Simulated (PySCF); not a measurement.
## Th: atomic calculation

System: Th, configuration 1s2 2s2 2p6 3s2 3p6 3d10 4s2 4p6 4d10 4f14 5s2 5p6 5d10 5f1 6s2 6p6 6d2 7s1, multiplicity 5.
Method: unrestricted PBE0, cc-pVDZ-X2C, spin-free X2C-1e, Gaussian nucleus (PySCF).

Input file:
```python
from pyscf import gto, scf, dft, mp, cc
import basis_set_exchange as bse
mol = gto.M(atom="Th 0 0 0", charge=0, spin=4, symmetry="D2h",
            basis=gto.basis.parse(bse.get_basis("cc-pVDZ-X2C", elements=["Th"], fmt="nwchem")),
            nucmod="G")
mf = dft.UKS(mol, xc="PBE0").sfx2c1e()
mf.irrep_nelec = {'Ag': (14, 12), 'B1g': (4, 3), 'B2g': (3, 3), 'B3g': (3, 3), 'Au': (1, 1), 'B1u': (8, 7), 'B2u': (7, 7), 'B3u': (7, 7)}
mf.kernel()
```

The script is an equivalent of what the driver set up; the driver started from orbitals of its own, so the log can be shorter than this script's would be, and it computed the properties (radii, ⟨L²⟩, response) afterwards. It held the occupations shell by shell, which the script's counts by irreducible representation don't always enforce.

Hardware: 1 CPU thread, shared host.

Output (extracts):
```
damping factor = 0
level_shift factor = 0
DIIS = <class 'pyscf.scf.diis.CDIIS'>
diis_start_cycle = 1
diis_space = 10
diis_damp = 0
SCF conv_tol = 1e-09
SCF conv_tol_grad = None
number electrons alpha = 47  beta = 43
XC functionals = PBE0
    C. Adamo and V. Barone.,  J. Chem. Phys. 110, 6158 (1999)
    M. Ernzerhof and G. E. Scuseria.,  J. Chem. Phys. 110, 5029 (1999)
cycle= 1 E= -26451.8699892903  delta_E= -0.01  |g|= 0.0374  |ddm|= 0.415
cycle= 2 E= -26451.8712660674  delta_E= -0.00128  |g|= 0.0475  |ddm|= 0.211
cycle= 3 E= -26451.8721772668  delta_E= -0.000911  |g|= 0.0108  |ddm|= 0.0749
cycle= 4 E= -26451.8727020562  delta_E= -0.000525  |g|= 0.0132  |ddm|= 0.12
cycle= 5 E= -26451.8732337593  delta_E= -0.000532  |g|= 0.00695  |ddm|= 0.246
cycle= 6 E= -26451.873253155  delta_E= -1.94e-05  |g|= 0.00112  |ddm|= 0.0175
cycle= 7 E= -26451.8732620882  delta_E= -8.93e-06  |g|= 0.000899  |ddm|= 0.0326
cycle= 8 E= -26451.8732624795  delta_E= -3.91e-07  |g|= 4.61e-05  |ddm|= 0.00239
cycle= 9 E= -26451.8732624902  delta_E= -1.07e-08  |g|= 5.54e-06  |ddm|= 0.00115
cycle= 10 E= -26451.8732624903  delta_E= -1.27e-10  |g|= 2.1e-06  |ddm|= 0.000242
converged SCF energy = -26451.8732624903  <S^2> = 6.0021309  2S+1 = 5.0008523
```

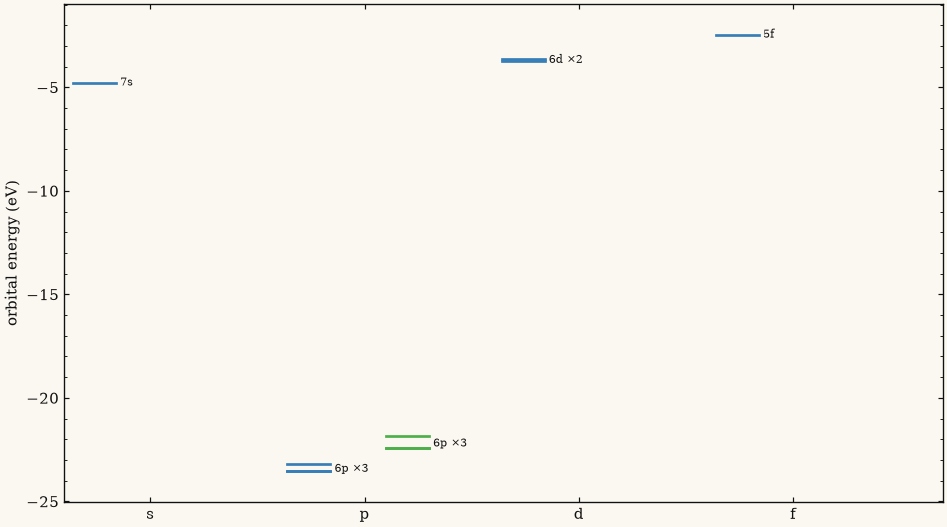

**Figure 1.** Orbital energies of the mean field, from the top down to −23.6 eV, by angular momentum, α spin at the left of each column and β at the right; ×n counts the orbitals under one label. The highest filled orbital is 5f α at −2.45 eV, the lowest empty one s β at −1.91 eV.

Results in brief:

```
      quantity                    value
       outcome                converged
  total energy      −26451.8733 hartree
          ⟨S²⟩                    6.002
          ⟨L²⟩                    22.20
SCF iterations                       10
      CPU time  9.2 s (integrals apart)
```

Notes:

This is not the ground configuration of the species. ⟨L²⟩ departs from that of the intended term, so the determinant mixes terms.
